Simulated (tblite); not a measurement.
## Geometry relaxation, with input and output: C₂H₁₄OSSi₄ (part 1 of 4)

- system: C₂H₁₄OSSi₄
- method: GFN2-xTB geometry optimisation, gas phase (tblite 0.8.0)

It belongs to a series of runs on one base structure; here: H on Si replaced by CH3.

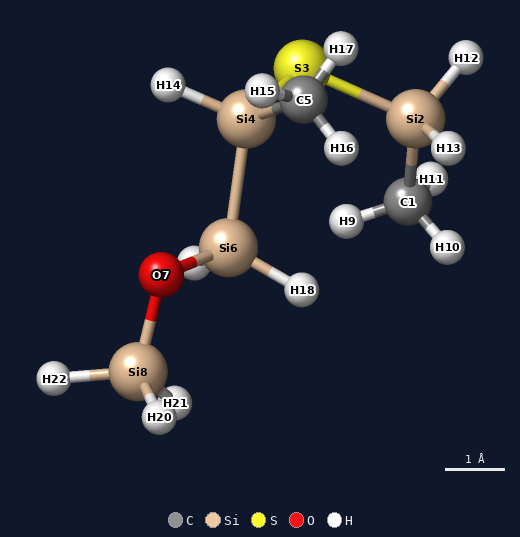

Fig. 1: The input geometry (ball-and-stick view, seen at a tilt; atoms are numbered from 1 in the order of the input).

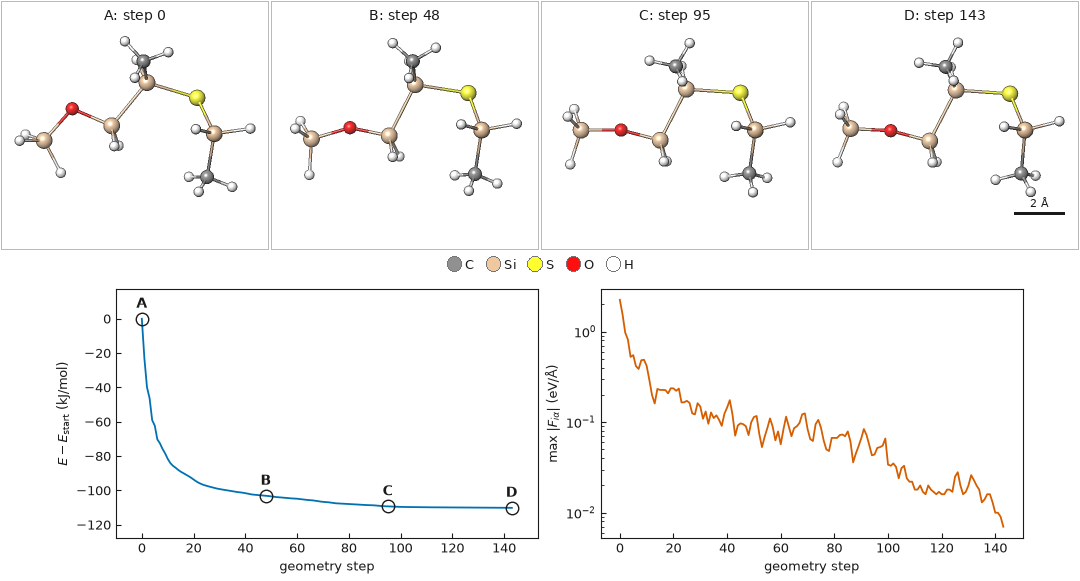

Fig. 2: Frames of the relaxation (ball-and-stick view, seen at a tilt) above the curves, on which the letters mark them (steps are counted from 0).

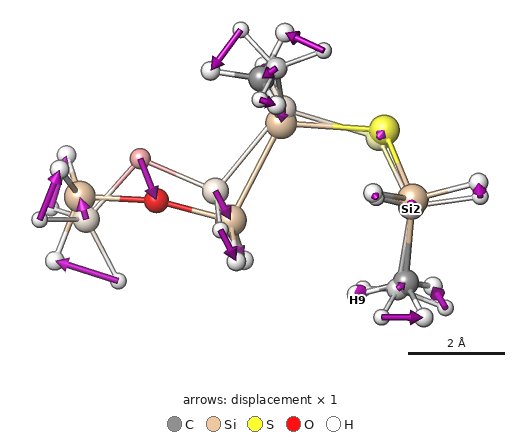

Fig. 3: Start (faint) and end (solid) with the displacements as pink arrows, at true length (ball-and-stick view, seen at a tilt). The two geometries are laid on each other by the best rigid fit. H21 moves most after the best rigid fit: 1.40 Å. Largest moves by element: H 1.40 Å, O 0.95 Å, Si 0.71 Å, C 0.40 Å, S 0.25 Å. Among the contacts that change: Si6–O7 1.730 → 1.621 Å, O7–Si8 1.721 → 1.617 Å, Si4–Si6 2.241 → 2.307 Å, Si4–C5 1.851 → 1.910 Å. Among the angles that change: Si6–O7–Si8 108.8° → 168.1°, S3–Si4–H14 109.1° → 98.5°, Si6–Si4–H14 106.0° → 116.5°. After 143 geometry steps the energy has fallen by 110.1 kJ/mol. Largest force component: 2.2 eV/Å at the start, 0.007 eV/Å at the end. (Atoms are counted from 1 in the order of the input.)

The input that produced these results follows, with the program's output.

**The input**
```
{"job": {"kind": "relax", "xc": "GFN2-xTB", "basis": "xTB"}, "charge": 0, "multiplicity": 1}
C     -2.808800    -1.560100    -1.160900
Si    -2.992000     0.171800    -0.486300
S     -2.112600     0.320900     1.479300
Si    -0.076400     0.962300     1.412000
C      0.039100     2.666600     0.700200
Si     1.203500    -0.448600     0.231500
O      2.841600    -0.062400     0.632900
Si     3.881200    -1.205100    -0.125600
H     -2.036100    -2.111300    -0.588700
H     -2.568000    -1.474200    -2.222000
H     -3.825000    -2.044700    -1.075000
H     -4.430500     0.493100    -0.371100
H     -2.313100     1.097700    -1.395500
H      0.472900     0.965100     2.775500
H      0.852000     3.197400     1.223800
H      0.286500     2.666200    -0.364800
H     -0.939600     3.152800     0.816300
H      0.964300    -0.297700    -1.198500
H      0.933600    -1.834600     0.666900
H      4.795700    -0.530100    -1.058200
H      3.113100    -2.270100    -0.789200
H      4.708200    -1.835500     0.896500
```

The first line tells a small driver script what to run in tblite; the rest is the geometry in Å.

Run as:
```bash
OMP_NUM_THREADS=1 python <driver script> task.json out
```

**What the program printed**
```
step      E/eV     max force
  0    -701.04314    3.029
  1    -701.28368    2.094
  2    -701.45705    1.118
  3    -701.52296    0.979
  4    -701.65506    0.621
  5    -701.68835    0.674
  6    -701.77127    0.559
  7    -701.79519    0.485
  8    -701.82863    0.485
  9    -701.85555    0.510
 10    -701.88846    0.469
 11    -701.91383    0.374
 12    -701.93037    0.270
 13    -701.94177    0.198
 14    -701.95484    0.239
 15    -701.96570    0.280
 16    -701.97455    0.277
 17    -701.98353    0.235
 18    -701.99252    0.228
 19    -702.00238    0.242
 20    -702.01359    0.288
 21    -702.02447    0.292
 22    -702.03348    0.274
 23    -702.04079    0.245
 24    -702.04678    0.186
 25    -702.05156    0.197
 26    -702.05588    0.185
 27    -702.06011    0.163
 28    -702.06424    0.167
 29    -702.06801    0.178
 30    -702.07109    0.161
 31    -702.07376    0.118
 32    -702.07638    0.152
 33    -702.07914    0.121
 34    -702.08197    0.141
 35    -702.08474    0.132
 36    -702.08724    0.140
 37    -702.08928    0.130
 38    -702.09104    0.102
 39    -702.09303    0.126
 40    -702.09564    0.154
 41    -702.09890    0.199
 42    -702.10229    0.137
 43    -702.10458    0.088
 44    -702.10594    0.096
 45    -702.10773    0.117
 46    -702.10931    0.109
 47    -702.11064    0.094
 48    -702.11180    0.082
 49    -702.11330    0.126
 50    -702.11538    0.157
 51    -702.11768    0.136
 52    -702.11946    0.092
 53    -702.12062    0.073
 54    -702.12165    0.075
 55    -702.12301    0.099
 56    -702.12476    0.121
 57    -702.12643    0.105
 58    -702.12760    0.083
 59    -702.12847    0.080
 60    -702.12940    0.076
 61    -702.13090    0.109
 62    -702.13307    0.144
 63    -702.13527    0.127
 64    -702.13692    0.077
 65    -702.13814    0.106
 66    -702.13941    0.112
 67    -702.14133    0.129
 68    -702.14378    0.135
 69    -702.14649    0.144
 70    -702.14843    0.101
 71    -702.14975    0.077
 72    -702.15068    0.091
 73    -702.15296    0.099
 74    -702.15518    0.116
 75    -702.15709    0.102
 76    -702.15818    0.079
 77    -702.15882    0.066
 78    -702.15947    0.062
 79    -702.16031    0.080
 80    -702.16140    0.073
 81    -702.16236    0.069
 82    -702.16323    0.084
 83    -702.16423    0.090
 84    -702.16543    0.101
 85    -702.16656    0.088
 86    -702.16699    0.078
 87    -702.16780    0.050
 88    -702.16818    0.046
 89    -702.16881    0.054
 90    -702.16964    0.069
 91    -702.17136    0.087
 92    -702.17290    0.076
 93    -702.17422    0.062
 94    -702.17493    0.053
 95    -702.17551    0.051
 96    -702.17630    0.055
 97    -702.17727    0.060
 98    -702.17795    0.067
 99    -702.17839    0.073
100    -702.17875    0.039
101    -702.17916    0.038
102    -702.17936    0.038
103    -702.17961    0.033
104    -702.17980    0.027
105    -702.18006    0.034
106    -702.18039    0.035
107    -702.18071    0.027
108    -702.18087    0.027
109    -702.18096    0.024
110    -702.18104    0.023
111    -702.18112    0.019
112    -702.18124    0.020
113    -702.18133    0.020
114    -702.18144    0.022
115    -702.18155    0.022
116    -702.18166    0.020
117    -702.18176    0.023
118    -702.18184    0.019
119    -702.18193    0.022
120    -702.18202    0.021
121    -702.18212    0.020
122    -702.18223    0.022
123    -702.18236    0.022
124    -702.18251    0.021
125    -702.18270    0.030
126    -702.18290    0.031
127    -702.18305    0.021
128    -702.18317    0.018
129    -702.18329    0.021
130    -702.18340    0.027
131    -702.18352    0.033
132    -702.18365    0.024
133    -702.18378    0.020
134    -702.18385    0.020
135    -702.18395    0.018
136    -702.18403    0.016
137    -702.18411    0.017
138    -702.18417    0.018
139    -702.18423    0.014
140    -702.18429    0.010
141    -702.18434    0.013
142    -702.18439    0.012
143    -702.18441    0.009
```

**Trajectory as extended XYZ (Å, eV, eV/Å), 37 of the 144 frames kept, from step=0 to step=143**
```
22
Properties=species:S:1:pos:R:3:forces:R:3 step=0 energy=-701.04314
C    -2.8088   -1.5601   -1.1609   -0.6980  -0.6180   0.1820
Si   -2.9920    0.1718   -0.4863   -0.1910   0.7330   0.0630
S    -2.1126    0.3209    1.4793   -0.4910  -0.0780   0.2840
Si   -0.0764    0.9623    1.4120    0.6470  -0.5890   0.5850
C     0.0391    2.6666    0.7002   -0.0310   1.0480  -0.2540
Si    1.2035   -0.4486    0.2315    1.2330   0.0580   0.6490
O     2.8416   -0.0624    0.6329   -0.8480  -2.2440  -1.8500
Si    3.8812   -1.2051   -0.1256   -0.0600   0.9230   0.7090
H    -2.0361   -2.1113   -0.5887   -0.6390   0.0530  -0.6730
H    -2.5680   -1.4742   -2.2220    0.0980  -0.4490   0.2830
H    -3.8250   -2.0447   -1.0750    1.3390   0.0870  -0.0920
H    -4.4305    0.4931   -0.3711    0.3960   0.0770   0.1420
H    -2.3131    1.0977   -1.3955   -0.0100   0.1300   0.1200
H     0.4729    0.9651    2.7755   -0.5160   0.0960   0.1830
H     0.8520    3.1974    1.2238   -0.6540   0.0870  -0.3150
H     0.2865    2.6662   -0.3648   -0.0730   0.0170   0.1960
H    -0.9396    3.1528    0.8163    0.5860   0.3180   0.0230
H     0.9643   -0.2977   -1.1985    0.1850  -0.1820  -0.2470
H     0.9336   -1.8346    0.6669    0.1420   0.0930  -0.2730
H     4.7957   -0.5301   -1.0582   -0.4000   0.0950   0.0970
H     3.1131   -2.2701   -0.7892    0.1380   0.2340  -0.0030
H     4.7082   -1.8355    0.8965   -0.1540   0.1120   0.1920
22
Properties=species:S:1:pos:R:3:forces:R:3 step=4 energy=-701.65506
C    -2.8264   -1.5371   -1.1560   -0.0320  -0.4380  -0.0910
Si   -2.9860    0.2110   -0.4776    0.1020   0.0460   0.1300
S    -2.1382    0.3240    1.5114    0.1750   0.1110  -0.0070
Si   -0.0386    0.9492    1.4419   -0.2320   0.1670   0.2160
C     0.0312    2.6866    0.6945   -0.0110   0.2450   0.0700
Si    1.2025   -0.4770    0.2306    0.0070  -0.0010  -0.0650
O     2.7957   -0.2298    0.4879   -0.0870   0.0580   0.0160
Si    3.9350   -1.2204   -0.1200    0.0020  -0.0570   0.0150
H    -2.0812   -2.1294   -0.6422    0.1820  -0.0120   0.1420
H    -2.5557   -1.5306   -2.2026    0.0240   0.0440  -0.1840
H    -3.7602   -2.0868   -1.0766   -0.0570   0.0490   0.0260
H    -4.4046    0.5168   -0.3450    0.0210   0.1540   0.1330
H    -2.3066    1.1285   -1.3843    0.0600   0.1560   0.0650
H     0.4022    0.9828    2.8384   -0.3300   0.0830   0.1500
H     0.8076    3.2485    1.2046    0.0120   0.1270  -0.0650
H     0.2797    2.6723   -0.3646   -0.0640  -0.0100   0.0420
H    -0.9057    3.2214    0.8220    0.0110   0.0650  -0.0350
H     0.9943   -0.3279   -1.1999   -0.0630  -0.0990  -0.3540
H     0.9496   -1.8404    0.6300   -0.1410  -0.5260  -0.0420
H     4.7489   -0.4959   -1.0522    0.1970   0.3750  -0.2540
H     3.1547   -2.2306   -0.7854    0.0450  -0.4980  -0.3680
H     4.6913   -1.8157    0.9441    0.1780  -0.0370   0.4600
22
Properties=species:S:1:pos:R:3:forces:R:3 step=8 energy=-701.82863
C    -2.8191   -1.5662   -1.1659    0.1110   0.1470   0.0550
Si   -2.9616    0.2093   -0.4680    0.0100  -0.1450  -0.0790
S    -2.1249    0.3475    1.5280   -0.0800  -0.0050  -0.1150
Si   -0.0427    0.9790    1.4765    0.2000  -0.0270  -0.1860
C     0.0259    2.7263    0.7075    0.0140  -0.0210   0.0580
Si    1.1638   -0.5160    0.2104   -0.0600  -0.1050  -0.0470
O     2.7729   -0.3020    0.4241   -0.0370  -0.0550   0.0630
Si    3.9783   -1.2580   -0.1339   -0.0790  -0.0320  -0.0740
H    -2.0634   -2.1446   -0.6400    0.0260   0.0390  -0.0110
H    -2.5490   -1.5532   -2.2210   -0.0540   0.0170   0.1150
H    -3.7570   -2.1076   -1.0720    0.0120   0.0760  -0.0020
H    -4.3754    0.5633   -0.2993    0.1780   0.0140   0.0540
H    -2.2925    1.1729   -1.3546   -0.0140  -0.0860   0.1550
H     0.2871    1.0137    2.9086   -0.1730   0.0710  -0.0480
H     0.8015    3.3122    1.1861    0.1200   0.0590  -0.0030
H     0.2612    2.6739   -0.3537   -0.0280   0.0140   0.0320
H    -0.9015    3.2784    0.8185   -0.0950  -0.0300   0.0110
H     0.9935   -0.3701   -1.2562   -0.1420  -0.0970   0.1820
H     0.9274   -1.9268    0.5879   -0.1130   0.1470  -0.1580
H     4.7453   -0.4178   -1.0721   -0.1010  -0.1780   0.2840
H     3.2197   -2.3020   -0.8508    0.4830  -0.0310   0.0270
H     4.7001   -1.7928    1.0392   -0.1780   0.2270  -0.3130
22
Properties=species:S:1:pos:R:3:forces:R:3 step=12 energy=-701.93037
C    -2.7985   -1.5742   -1.1601   -0.0280   0.0490   0.0040
Si   -2.9404    0.1833   -0.4696    0.0560   0.1990   0.1730
S    -2.1214    0.3644    1.5084    0.1830  -0.0120   0.0310
Si   -0.0149    0.9933    1.4681   -0.1970  -0.0240   0.0220
C     0.0291    2.7611    0.7273    0.0410  -0.1100  -0.0630
Si    1.1362   -0.5582    0.1938   -0.1100   0.1340   0.0280
O     2.7430   -0.3611    0.4014   -0.1100  -0.0680   0.0070
Si    3.9744   -1.2755   -0.1520   -0.0620   0.0430   0.0220
H    -2.0372   -2.1445   -0.6349   -0.0270  -0.0410  -0.0550
H    -2.5540   -1.5577   -2.2162    0.0810  -0.0100  -0.0340
H    -3.7480   -2.0940   -1.0665    0.0470  -0.0520   0.0800
H    -4.3173    0.5978   -0.2553   -0.1280  -0.0410  -0.0170
H    -2.2816    1.1831   -1.2999    0.1190   0.0050  -0.1090
H     0.1659    1.0524    2.9306    0.0430   0.0170  -0.1690
H     0.8218    3.3626    1.1696   -0.1160  -0.0390  -0.0130
H     0.2409    2.6806   -0.3362    0.0280   0.0890  -0.0770
H    -0.9152    3.2982    0.8217    0.1310  -0.1050   0.1370
H     0.9488   -0.4220   -1.2646   -0.1420  -0.0150   0.0430
H     0.8755   -1.9643    0.5231   -0.1290  -0.0230  -0.0140
H     4.7311   -0.3992   -1.0263    0.0950   0.0850  -0.0490
H     3.3795   -2.3800   -0.9013    0.1620  -0.0680  -0.0170
H     4.6720   -1.7268    1.0380    0.0630  -0.0130   0.0710
22
Properties=species:S:1:pos:R:3:forces:R:3 step=16 energy=-701.97455
C    -2.7909   -1.5602   -1.1544    0.0360  -0.0060   0.0130
Si   -2.9247    0.2054   -0.4501   -0.0550  -0.0780  -0.1600
S    -2.0947    0.3645    1.5160   -0.2270  -0.0890   0.1320
Si   -0.0279    0.9958    1.4587    0.1470   0.0340  -0.0590
C     0.0390    2.7544    0.7201   -0.0110   0.0660  -0.0630
Si    1.0959   -0.5621    0.1937   -0.0330  -0.1600  -0.0490
O     2.7044   -0.4061    0.3908    0.0060  -0.0460  -0.0440
Si    3.9691   -1.2737   -0.1564    0.1250  -0.0110   0.0130
H    -2.0324   -2.1496   -0.6458    0.0400   0.0620   0.0370
H    -2.5420   -1.5593   -2.2129   -0.0300   0.0830   0.0480
H    -3.7314   -2.0953   -1.0468    0.0000   0.0620   0.0170
H    -4.3132    0.6028   -0.2389    0.0100  -0.0300  -0.0220
H    -2.2500    1.1860   -1.2972    0.0510  -0.0180  -0.0330
H     0.1238    1.0750    2.9097    0.1500   0.0130   0.0790
H     0.8123    3.3746    1.1621    0.0950  -0.0910   0.0490
H     0.2376    2.7038   -0.3471   -0.0040   0.0410  -0.0660
H    -0.8993    3.2843    0.8538   -0.0840  -0.0320   0.0180
H     0.8915   -0.4474   -1.2590   -0.1320   0.0630  -0.0670
H     0.8195   -1.9757    0.4889   -0.1300   0.0140   0.0530
H     4.7388   -0.3765   -1.0078   -0.0230   0.0640   0.0030
H     3.4957   -2.4266   -0.9250    0.0380   0.0540   0.0350
H     4.6686   -1.6946    1.0467    0.0310   0.0020   0.0680
22
Properties=species:S:1:pos:R:3:forces:R:3 step=20 energy=-702.01359
C    -2.7781   -1.5488   -1.1448    0.0060   0.0010   0.0140
Si   -2.9197    0.2156   -0.4566    0.0960   0.0400   0.2070
S    -2.1190    0.3441    1.5455    0.1270   0.1050  -0.2360
Si   -0.0226    0.9970    1.4424   -0.1740  -0.1270   0.0710
C     0.0446    2.7583    0.6985   -0.0380  -0.0890   0.1100
Si    1.0571   -0.5961    0.1765    0.0210   0.0450  -0.0890
O     2.6711   -0.4627    0.3657    0.0070  -0.1270  -0.1270
Si    3.9945   -1.2685   -0.1504   -0.0020  -0.0160   0.0270
H    -2.0154   -2.1361   -0.6435    0.0700   0.0540   0.0530
H    -2.5378   -1.5370   -2.2025   -0.0320   0.0010  -0.0450
H    -3.7173   -2.0806   -1.0238   -0.0220   0.0060  -0.0250
H    -4.3132    0.5951   -0.2382    0.0460   0.0180  -0.0840
H    -2.2080    1.1784   -1.3076   -0.0620  -0.0750   0.0870
H     0.1450    1.0967    2.8996    0.1290   0.0050  -0.0810
H     0.8258    3.3526    1.1668    0.0020  -0.0440  -0.0630
H     0.2328    2.7409   -0.3749   -0.0740   0.0370   0.1130
H    -0.9021    3.2598    0.8856    0.0340   0.0750  -0.1190
H     0.8013   -0.4482   -1.2698   -0.0220   0.0140  -0.0020
H     0.7294   -1.9883    0.4811   -0.0710  -0.1090   0.0580
H     4.7413   -0.3373   -0.9925   -0.0580   0.0290   0.0690
H     3.6015   -2.4469   -0.9317    0.0140   0.1020   0.0600
H     4.6785   -1.6687    1.0738    0.0010   0.0550   0.0010
```

The GFN2-xTB geometry optimisation behind this (22 atoms in its input) took 1.7 s (wall time) on one thread of Arm Neoverse V2, with a peak memory of 0.18 GiB. The host was shared, so the time is rough.
